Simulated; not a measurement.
# Hf2COS MXene monolayer in a perpendicular field

Wanted: the out-of-plane response of the Hf2COS MXene monolayer. A positive field points along +c.

Program: an electronic-structure code. Level of theory: plane-wave DFT, PBE-D3(BJ), built-in PAW (set soft_1); PAW set soft_1. Results are calculated unless marked as measured.

## (1) Set-up

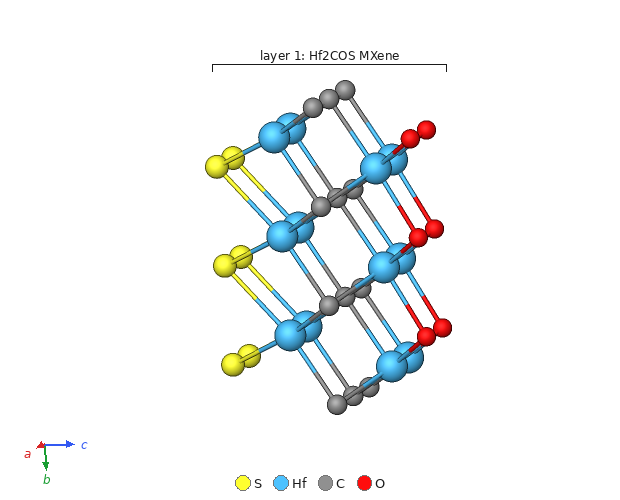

Start, viewed from the side, with the c axis across the page; sulfur yellow, hafnium blue, carbon grey, oxygen red. 2×3×1 cells are drawn. Some periodic images of atoms are drawn too.

The cell holds 5 atoms: 1 S, 2 Hf, 1 C and 1 O. Cell: a = 3.289 Å, b = 3.289 Å, c = 42.187 Å, α = 90.0°, β = 90.0°, γ = 120.0°. Vacuum lies along c.

## (2) Relaxing the slab

The starting cell is a guess, so the in-plane lattice and the atoms are relaxed first, with the slab cut off from its images along the normal.

input.yaml

```yaml
crystal:
  lattice:
    - [3.289, 0.0, 0.0]
    - [-1.6445, 2.848357553, 0.0]
    - [0.0, 0.0, 42.1866226628]
  atoms:
    - { symbol: S, position: [0.3333333333, 0.6666666667, 0.4337867989] }
    - { symbol: Hf, position: [0.6666666667, 0.3333333333, 0.4767482254] }
    - { symbol: C, position: [0.0, 0.0, 0.5075103887] }
    - { symbol: Hf, position: [0.3333333333, 0.6666666667, 0.5382725519] }
    - { symbol: O, position: [0.6666666667, 0.3333333333, 0.5662132011] }
  periodic: [true, true, false]
kpoints:
  mp_grid: { grid: [12, 12, 1] }
hamiltonian:
  xc: pbe
  dispersion: d3bj
  pseudopotentials: { kind: paw, paw: { folder: soft_1 } }
scf:
  occupations: { method: fermi_dirac, width: 0.05 }
  convergence: { dr2_threshold: 1.0e-09 }
relax:
  f_tol: 0.004
  max_steps: 90
  cell: {}
output:
  write_potential: true
  write_density: true
  volumetric_format: npy
```

The run is started by

```
$ dft run input.yaml --threads 2 --pin off --max-ram 3072MiB --backend cpu --events-out ev --progress --plain --runs-dir out
```

Numbers of over 12 decimals in the logs are rounded to 6 here.

The program printed:

```text
Warning: relax.cell: scf.convergence.dr2_threshold = 1e-9 eV is looser than the 2.05809757585e-10 eV advised for a relaxation that steers and ends on the stress (1e-10 eV for each atom of the cell: 5, times the square of relax.cell.stress_2d_tol = 0.05 N/m over 15.6 Å (the atoms' height at the walk's start and 5 Å past either face), 3.208e-2 GPa, over a crystal's default 0.05). What an SCF threshold leaves in a stress goes as its square root, and in the free energy as the threshold itself, and one threshold admits the most on a small cell: [figures from the program's tests cut] Set scf.convergence.dr2_threshold to 2.05809757585e-10 eV or tighter. [rest of the remark cut]
Engine: dft, aarch64-unknown-linux-gnu
Pseudopotentials: kind: paw
Pseudopotential: S, paw, valence charge 6, recommended cutoff 420 eV (normal), soft_1/S.paw
Pseudopotential: Hf, paw, valence charge 26, recommended cutoff 420 eV (normal), soft_1/Hf.paw
Pseudopotential: C, paw, valence charge 4, recommended cutoff 420 eV (normal), soft_1/C.paw
Pseudopotential: O, paw, valence charge 6, recommended cutoff 420 eV (normal), soft_1/O.paw
Functional definition: PBE
  parameter kappa = 0.804
  parameter beta = 0.066725
  exchange = pbe_x(kappa = kappa, mu = beta*pi^2/3)
  correlation = pbe_c(beta = beta)
Crystal: 5 atoms, lattice volume = 395.215 Å³
Basis set: ecut = 420 eV, 7881 PW (Γ), exchange–correlation on 48×48×576 points (8 copies of the dense FFT grid, shifted against one another)
Bands: 41, of which v1, the nominal top of the filled ones, is band 34 counted from 1 (33 counted from 0)
Symmetry: 6 space group operations
Space group: P3m1 (ITA 156), of the structure as read, at distance tolerance 7.3e-5 Å
k-points: 19 of 144 (time reversal used)
Non-local potential: S, projectors of the file, l = 0: 2, l = 1: 2, l = 2: 1
Non-local potential: Hf, projectors of the file, l = 0: 3, l = 1: 2, l = 2: 2, l = 3: 3
Non-local potential: C, projectors of the file, l = 0: 2, l = 1: 2, l = 2: 1
Non-local potential: O, projectors of the file, l = 0: 2, l = 1: 2, l = 2: 1
PAW form: soft (Blöchl's): semilocal exchange-correlation on the pseudo side does not see the compensation charge
PAW one-centre angular grid: S, 110 points (default); XC on 64 Gauss nodes
PAW one-centre angular grid: Hf, 590 points (default); XC on 64 Gauss nodes
PAW one-centre angular grid: C, 110 points (default); XC on 64 Gauss nodes
PAW one-centre angular grid: O, 110 points (default); XC on 64 Gauss nodes
Initial density: superposition of atomic densities (neutral atoms: chi_scale 0, normalization atom)
Initial wavefunctions: pseudopotential atomic-orbital guess
Functional: x = pbe(κ = 0.804, μ = 0.219515), c = pbe(β = 0.066725)
SCF iter   1: F=—  HF=-33175.890450 eV  |F-HF|=—  |Δ(HF+E_count)|=         —  Δρ=5.64e-2  dr2=1.95e1  ethr=3.10e-3  ⟨swp⟩=13.6  Hψ=4910  notcnv=0  defer=1
preconditioner: auto → LDOS  [metal: Δε(μ)=0.033 eV  Ē_g=16.293 eV  σ=0.050 eV  W_gap=0.17  n_scr=26 (ndim 8)  ℏωp=14.9 eV  f_vac=0.788  D(μ)=2.16/eV (n_scr^D=12)  β→1.0]
SCF iter   2: F=—  HF=-33176.716251 eV  |F-HF|=—  |Δ(HF+E_count)|=   8.26e-1  Δρ=7.69e-2  dr2=2.72e1  ethr=3.10e-3  ⟨swp⟩=7.1  Hψ=2777  notcnv=0  defer=26
SCF iter   3: F=—  HF=-33171.522504 eV  |F-HF|=—  |Δ(HF+E_count)|=    5.19e0  Δρ=1.10e-2  dr2=4.09e-1  ethr=3.10e-3  ⟨swp⟩=5.3  Hψ=2452  notcnv=0  defer=26
SCF iter   4: F=—  HF=-33171.458591 eV  |F-HF|=—  |Δ(HF+E_count)|=   6.39e-2  Δρ=3.50e-3  dr2=9.05e-2  ethr=6.01e-4  ⟨swp⟩=4.7  Hψ=1849  notcnv=0  defer=28
SCF iter   5: F=—  HF=-33171.451681 eV  |F-HF|=—  |Δ(HF+E_count)|=   6.91e-3  Δρ=1.53e-3  dr2=1.83e-2  ethr=1.33e-4  ⟨swp⟩=3.7  Hψ=1942  notcnv=0  defer=27
SCF iter   6: F=—  HF=-33171.448581 eV  |F-HF|=—  |Δ(HF+E_count)|=   3.10e-3  Δρ=5.42e-4  dr2=3.30e-3  ethr=2.69e-5  ⟨swp⟩=3.7  Hψ=1901  notcnv=0  defer=27
SCF iter   7: F=—  HF=-33171.448196 eV  |F-HF|=—  |Δ(HF+E_count)|=   3.85e-4  Δρ=1.19e-4  dr2=5.60e-5  ethr=4.85e-6  ⟨swp⟩=3.2  Hψ=1532  notcnv=0  defer=27
SCF iter   8: F=—  HF=-33171.448258 eV  |F-HF|=—  |Δ(HF+E_count)|=   6.25e-5  Δρ=5.33e-5  dr2=7.82e-6  ethr=8.23e-8  ⟨swp⟩=3.6  Hψ=1983  notcnv=0  defer=27
SCF iter   9: F=—  HF=-33171.448259 eV  |F-HF|=—  |Δ(HF+E_count)|=   2.60e-7  Δρ=1.38e-5  dr2=3.84e-7  ethr=1.15e-8  ⟨swp⟩=3.2  Hψ=1803  notcnv=0  defer=27
SCF iter  10: F=—  HF=-33171.448262 eV  |F-HF|=—  |Δ(HF+E_count)|=   3.92e-6  Δρ=5.36e-6  dr2=1.68e-7  ethr=5.64e-10  ⟨swp⟩=4.4  Hψ=2213  notcnv=0  defer=27
SCF iter  11: F=—  HF=-33171.448263 eV  |F-HF|=—  |Δ(HF+E_count)|=   9.94e-8  Δρ=1.70e-6  dr2=8.46e-9  ethr=2.48e-10  ⟨swp⟩=2.9  Hψ=1580  notcnv=0  defer=27
SCF iter  12: F=-33171.448263 eV  HF=-33171.448263 eV  |F-HF|=1.79e-8  |Δ(HF+E_count)|=   3.09e-8  Δρ=5.76e-7  dr2=7.30e-10  ethr=1.00e-12  ⟨swp⟩=35.7  Hψ=15770  notcnv=0
SCF 1 converged in 12 iterations: F = -33171.448263 eV  dr2 = 7.30e-10
  Residual-converged pass: ⟨swp⟩=2.2  Hψ=1061  notcnv=0  max |occ|·‖R‖ = 7.0e-9 eV (tolerance 1.0e-8 eV)  dr2=7.30e-10  dr2_onsite=2.59e-10  max |Δocc| = 7.5e-14
  greatest PAW one-centre occupation: 0.999 electrons in one spin orbital (limit 2), on the Hf atom at site 3 (counted from 0), in its partial waves of l = 0
relax step   1: F+E_penalty+E_count = -33171.44826264 eV  Δ(F+E_penalty+E_count) = +0.000e0 eV  max|allowed force component| = 4.153e0 eV/Å  Δτ_max = 0.0000 Å  P = -2.199 N/m  Ω = 395.215 Å³  fix = [c, alpha, beta]  reactions: c +0.000 N/m  (12 SCF iters, accepted)
Crystal: 5 atoms, lattice volume = 399.000 Å³
Basis set: ecut = 420 eV, 7941 PW (Γ), exchange–correlation on 48×48×576 points (8 copies of the dense FFT grid, shifted against one another)
Initial density: handed on by an earlier stage of this run
Initial wavefunctions: those handed on with the density
iter 1 solved again at ethr=2.53e-3 eV; its pass at ethr=3.10e-3 eV (dr2=1.72e0 eV) is discarded
SCF iter   1: F=—  HF=-33172.267228 eV  |F-HF|=—  |Δ(HF+E_count)|=         —  Δρ=1.05e-2  dr2=1.74e0  ethr=2.53e-3  ⟨swp⟩=1.8  Hψ=5606  notcnv=0
preconditioner: auto → LDOS  [insulator: Δε(μ)=0.218 eV  Ē_g=16.983 eV  σ=0.050 eV  W_gap=0.60  n_scr=26 (ndim 8)  ℏωp=14.9 eV  f_vac=0.800  D(μ)=0.47/eV (n_scr^D=6)  ε∞_Penn≈1.8  β→1.0]
SCF iter   2: F=—  HF=-33172.521397 eV  |F-HF|=—  |Δ(HF+E_count)|=   2.54e-1  Δρ=1.55e-2  dr2=4.19e0  ethr=2.53e-3  ⟨swp⟩=8.1  Hψ=3187  notcnv=0  defer=49  recentre
SCF iter   3: F=—  HF=-33171.951526 eV  |F-HF|=—  |Δ(HF+E_count)|=   5.70e-1  Δρ=2.57e-3  dr2=1.26e-1  ethr=2.53e-3  ⟨swp⟩=6.1  Hψ=2095  notcnv=0  defer=23
[...]
[... from here on, the SCF cycles and remarks between the steps are left out ...]
relax step   4: F+E_penalty+E_count = -33172.09155192 eV  Δ(F+E_penalty+E_count) = -1.069e-1 eV  max|allowed force component| = 1.960e-1 eV/Å  Δτ_max = 0.1255 Å  P = -0.355 N/m  Ω = 404.381 Å³  energy of the carried Pulay correction = -2.145e-3 eV  fix = [c, alpha, beta]  reactions: c -0.000 N/m  (9 SCF iters, accepted)
relax step   5: F+E_penalty+E_count = -33172.09414109 eV  Δ(F+E_penalty+E_count) = -2.589e-3 eV  max|allowed force component| = 4.721e-2 eV/Å  Δτ_max = 0.0175 Å  P = +0.063 N/m  Ω = 404.726 Å³  energy of the carried Pulay correction = -2.225e-3 eV  fix = [c, alpha, beta]  reactions: c +0.000 N/m  (8 SCF iters, accepted)
relax step   6: F+E_penalty+E_count = -33172.09416901 eV  Δ(F+E_penalty+E_count) = -2.792e-5 eV  max|allowed force component| = 5.117e-3 eV/Å  Δτ_max = 0.0017 Å  P = -0.007 N/m  Ω = 405.022 Å³  energy of the carried Pulay correction = -2.293e-3 eV  fix = [c, alpha, beta]  reactions: c -0.000 N/m  (7 SCF iters, accepted)
relax step   7: F+E_penalty+E_count = -33172.09418026 eV  Δ(F+E_penalty+E_count) = -1.125e-5 eV  max|allowed force component| = 8.965e-3 eV/Å  Δτ_max = 0.0006 Å  P = +0.003 N/m  Ω = 404.972 Å³  energy of the carried Pulay correction = -2.282e-3 eV  fix = [c, alpha, beta]  (6 SCF iters, rejected (line search))
relax step   8: F+E_penalty+E_count = -33172.09417733 eV  Δ(F+E_penalty+E_count) = -8.317e-6 eV  max|allowed force component| = 1.352e-3 eV/Å  Δτ_max = 0.0003 Å  P = -0.002 N/m  Ω = 404.993 Å³  energy of the carried Pulay correction = -2.287e-3 eV  fix = [c, alpha, beta]  reactions: c -0.000 N/m  (5 SCF iters, accepted)
relax step   9: F+E_penalty+E_count = -33172.09688048 eV  Δ(F+E_penalty+E_count) = -2.703e-3 eV  max|allowed force component| = 2.291e-3 eV/Å  Δτ_max = 0.0000 Å  P = +0.053 N/m  Ω = 404.993 Å³  fix = [c, alpha, beta]  reactions: c +0.000 N/m  stress off target by 5.35e-2 N/m on what of the cell is left free  SCF on the basis re-selected at this cell (its energy is not comparable with the rows above)  (6 SCF iters)
relax step  10: F+E_penalty+E_count = -33172.09684914 eV  Δ(F+E_penalty+E_count) = +3.135e-5 eV  max|allowed force component| = 7.248e-4 eV/Å  Δτ_max = 0.0004 Å  P = -0.004 N/m  Ω = 405.153 Å³  energy of the carried Pulay correction = -3.731e-5 eV  fix = [c, alpha, beta]  reactions: c -0.000 N/m  (5 SCF iters, accepted)
iter 1 solved again at ethr=5.96e-7 eV; its pass at ethr=3.10e-3 eV (dr2=4.05e-4 eV) is discarded
SCF iter   1: F=—  HF=-33172.096366 eV  |F-HF|=—  |Δ(HF+E_count)|=         —  Δρ=2.20e-5  dr2=1.40e-7  ethr=5.96e-7  ⟨swp⟩=5.7  Hψ=8529  notcnv=0
eigensolver tolerance schedule: the retry pair's looser diagonalisation over-reported the residual by 2889.08 of it (diagonalisation noise at 1.25 of the residual, at the tolerance the schedule requests for it); recorded, not acted on — ethr = c·dr2/N_el stays at c = 1.0e-1
preconditioner: auto → LDOS  [metal: Δε(μ)=0.092 eV  Ē_g=16.848 eV  σ=0.050 eV  W_gap=0.37  n_scr=26 (ndim 8)  ℏωp=14.8 eV  f_vac=0.803  D(μ)=0.74/eV (n_scr^D=6)  β→1.0]
SCF iter   2: F=—  HF=-33172.096890 eV  |F-HF|=—  |Δ(HF+E_count)|=   5.24e-4  Δρ=7.77e-6  dr2=6.94e-7  ethr=2.06e-10  ⟨swp⟩=6.6  Hψ=3688  notcnv=0
SCF iter   3: F=—  HF=-33172.096890 eV  |F-HF|=—  |Δ(HF+E_count)|=   1.13e-7  Δρ=2.02e-6  dr2=1.51e-8  ethr=2.06e-10  ⟨swp⟩=3.9  Hψ=1413  notcnv=0
SCF iter   4: F=—  HF=-33172.096890 eV  |F-HF|=—  |Δ(HF+E_count)|=   1.83e-9  Δρ=6.98e-7  dr2=7.11e-9  ethr=2.22e-11  ⟨swp⟩=3.3  Hψ=1746  notcnv=0
SCF iter   5: F=-33172.096890 eV  HF=-33172.096890 eV  |F-HF|=3.69e-8  |Δ(HF+E_count)|=   3.12e-8  Δρ=3.27e-7  dr2=5.40e-10  ethr=1.47e-12  ⟨swp⟩=16.8  Hψ=9341  notcnv=0
SCF 11 converged in 5 iterations: F = -33172.096890 eV  dr2 = 5.40e-10
relax step  11: F+E_penalty+E_count = -33172.09688986 eV  Δ(F+E_penalty+E_count) = -4.072e-5 eV  max|allowed force component| = 7.251e-4 eV/Å  Δτ_max = 0.0000 Å  P = -0.003 N/m  Ω = 405.153 Å³  fix = [c, alpha, beta]  reactions: c -0.000 N/m  stress off target by 3.48e-3 N/m on what of the cell is left free  SCF on the basis re-selected at this cell (its energy is not comparable with the rows above)  (5 SCF iters)
basis re-selected at this cell: Δ(F+E_penalty+E_count) = -4.072e-5 eV, ΔP = +0.000 N/m vs the last step (what re-selecting the basis moved, of the pressure what is left beyond the Pulay correction that the steps carried, after the strain that the cell walked since its last selection, with what the two solves' SCF thresholds leave and, on support functions, any second-order correction that the steps lacked; it is no m [...]
WARN: The output density's exchange-correlation potential varies sharply where the density is thin. Do not read a vacuum level from v_tot or v_xc, or from such a field of the output density. On a cell that repeats whose density bears no net charge and no dipole along the vacuum's axis use v_es (v_loc + v_h of the components); under efield.dipole_correction with no amplitude use v_es + v_field, which holds any externa [...]
SCF converged after 5 iterations
Free energy (F): -33172.096890 eV
Harris-Foulkes:  -33172.096890 eV  (|F-HF|=3.69e-8)
Internal energy: -33172.091183 eV  (E = F + TS)
E sigma→0 (E₀):  -33172.094037 eV
Entropy (-TS):   -0.005707 eV (-1.141 meV/atom)
Fermi energy:    -5.350752 eV
--- Per-component energies (eV) ---
  E_band       = -1455.843397
  E_kinetic    = 1172.754353
  E_local      = -389497.534576  (includes V_loc(G=0)·N_el)
  E_nonlocal   = 233.730739
  E_hartree    = 193780.580616
  E_xc         = -741.016797
  E_vxc        = -742.290751  (∫ρ·V_xc dr)
  E_paw        = -16268.390620  (= ΣΔE_a)
  E_vpaw       = -183.665943  (= ΣTr[D̂ρ^β])
  E_aug_tail   = 0.000908  (compensation charges beyond the density's cutoff)
  E_ewald      = 178148.956720
  E_disp       = -1.172525  (pairwise vdW)
  E_smearing   = -0.005707  (= −TS)
  E_closure    = -0.000000  (closes the sum)
  Σ components = -33172.096890   (vs F -33172.096890, Δ=0.00e0)
--- Forces (eV/Å), atoms counted from 1 ---
  atom   1  S      0.00000000    -0.00000000    -0.00004087
  atom   2  Hf    -0.00000000     0.00000000     0.00008926
  atom   3  C     -0.00000000     0.00000000     0.00044549
  atom   4  Hf    -0.00000000     0.00000000     0.00024049
  atom   5  O      0.00000000     0.00000000    -0.00072276
  max |Σ_I F_I| component: 1.16e-5 eV/Å
--- 2D stress c σ (N/m, compression-positive) ---
       -0.003485       0.000000       0.000000
        0.000000      -0.003485       0.000000
        0.000000       0.000000      -0.000000
  P = ½ c Tr σ = -0.0035 N/m
--- Band table (eV; the first three rows and the last of 19) ---
  k-point 0: bands = [... 30 lower, -7.5024, -6.5807, -5.1157, -5.1157, -3.7181, -3.7181, -3.6026, -2.1789, ... 3 higher]
  k-point 1: bands = [... 30 lower, -7.4865, -6.4091, -5.7780, -5.4377, -3.8994, -3.3719, -3.2001, -2.0833, ... 3 higher]
  k-point 2: bands = [... 30 lower, -7.4784, -7.1586, -6.1955, -5.9085, -4.3250, -2.8547, -2.6668, -2.1518, ... 3 higher]
  k-point 18: bands = [... 30 lower, -8.7591, -8.0455, -7.7061, -7.6694, -3.0454, -2.5715, -1.9880, -1.3605, ... 3 higher]
  the weakly bound empty levels are not read free of the cell's end (no_gap_told)
--- Relaxed structure (9 steps of the walk, 8 accepted, 2 SCFs on fresh bases) ---
  F+E_penalty+E_count = -33172.09688986 eV   max|allowed force component| = 7.251e-4 eV/Å   (the final SCF, on the basis selected at the relaxed cell)
  cell:  # Å, volume = 405.1529 Å³
    - [3.330096, 3.041731315114344e-18, 0]
    - [-1.665048, 2.883948, 0]
    - [0, 0, 42.1866226628]
  atoms:
    - { symbol: S, position: [0.333333, 0.666667, 0.438172] }
    - { symbol: Hf, position: [0.666667, 0.333333, 0.475975] }
    - { symbol: C, position: [0, 0, 0.507203] }
    - { symbol: Hf, position: [0.333333, 0.666667, 0.539845] }
    - { symbol: O, position: [0.666667, 0.333333, 0.561336] }
```

The job ended after 3.4 min (2 threads of Arm Neoverse V1, shared host; peak memory 0.8 GiB; 6.8 min of CPU time).

The steps of the relaxation:

| step | energy less that of the first step (eV) | largest force component (eV/Å) | volume (Å³) |
| --- | --- | --- | --- |
| 1 | 0.0000 | 4.1533 | 395.21 |
| 2 | -0.4877 | 2.3903 | 399.00 |
| 3 | -0.5364 | 1.1121 | 416.81 |
| 4 | -0.6433 | 0.1960 | 404.38 |
| 5 | -0.6459 | 0.0472 | 404.73 |
| 6 | -0.6459 | 0.0051 | 405.02 |
| 7 | -0.6459 | 0.0090 | 404.97 |
| 8 | -0.6459 | 0.0014 | 404.99 |
| 9* | -0.6486 | 0.0023 | 404.99 |
| 10 | -0.6486 | 0.0007 | 405.15 |
| 11* | -0.6486 | 0.0007 | 405.15 |

Relaxation steps marked * repeat the geometry before them on a plane-wave basis chosen anew for their cell, so energy and pressure can jump there. Relaxation step 7 was tried and not accepted.

Forces are held to the 6 operations that the run works with; a distortion that breaks them can't arise in this run.

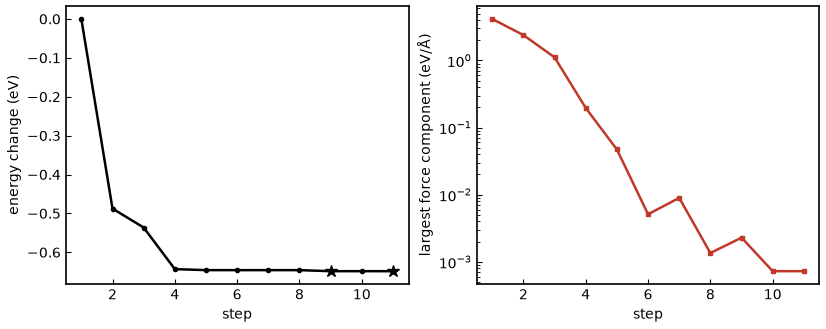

Energy and largest force along the relaxation. Stars mark steps on a basis chosen anew.

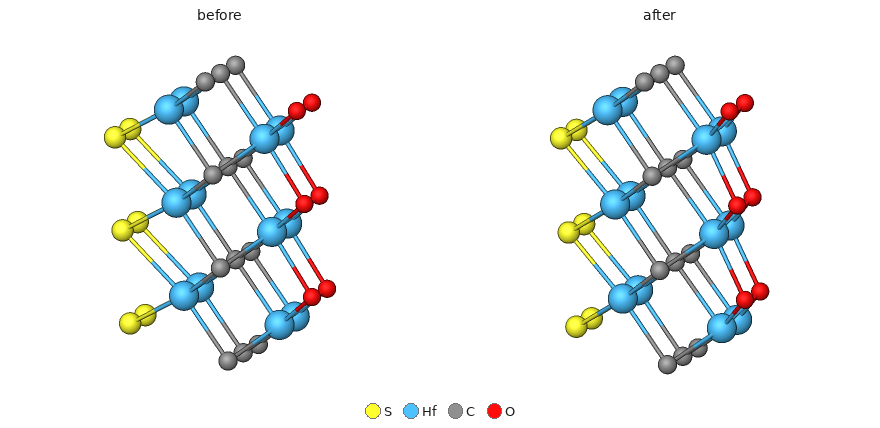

Before and after, at one scale.

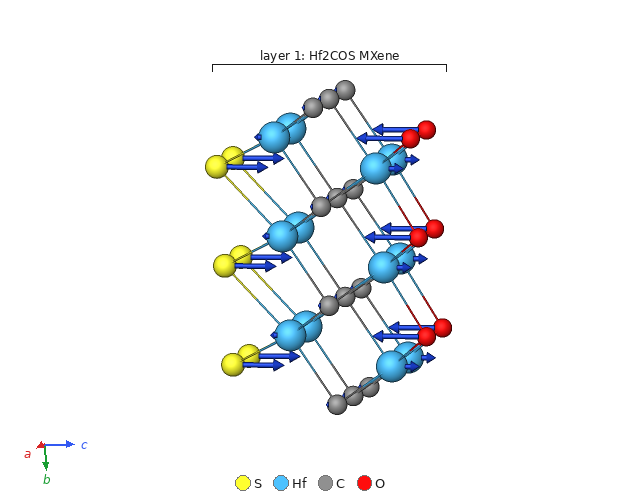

Displacements in the relaxation, exaggerated, measured against the changing cell; the longest in the cell stands for 0.21 Å. 2×3×1 cells are drawn. Some periodic images of atoms are drawn too.

| cell as run | before | after | change |
| --- | --- | --- | --- |
| a (Å) | 3.289 | 3.330 | +1.2 % |
| b (Å) | 3.289 | 3.330 | +1.2 % |

The atoms that moved most (Å, along periodic axes as changes of fractional coordinates times the final cell, across vacuum about the mean position):

| atom | dx | dy | dz | length |
| --- | --- | --- | --- | --- |
| O5 | 0.000 | 0.000 | -0.206 | 0.206 |
| S1 | 0.000 | 0.000 | 0.185 | 0.185 |
| Hf4 | 0.000 | 0.000 | 0.066 | 0.066 |
| Hf2 | 0.000 | 0.000 | -0.033 | 0.033 |
| C3 | 0.000 | 0.000 | -0.013 | 0.013 |

Final coordinates:

```xyz
5
Lattice="3.3301 0.0000 0.0000 -1.6650 2.8839 0.0000 0.0000 0.0000 42.1866" Properties=species:S:1:pos:R:3
S     0.0000    1.9226   18.4850
Hf    1.6650    0.9613   20.0798
C     0.0000    0.0000   21.3972
Hf    0.0000    1.9226   22.7742
O     1.6650    0.9613   23.6809
```

Numbers from this step:

| Item | Value |
| --- | --- |
| energy at zero smearing | -33172.0940 eV |

The lattice constant a goes from 3.289 to 3.330 Å.

(Continued in part 2 of 2.)

[Logs are printed without paths, hosts, clocks, repeated set-up lines and the standing remarks that a program may print on its own settings, such as how far it seeks lower states.]

[Hosts, paths, dates, database ids (printed as entryN), source tags and the programs' standing remarks are cut or masked in the printed files.]

[Maps of the electrostatic potential energy from the program leave out the sawtooth potential of an applied field or a dipole correction, so their vacuum need not be flat; planar profiles and work functions include it.]
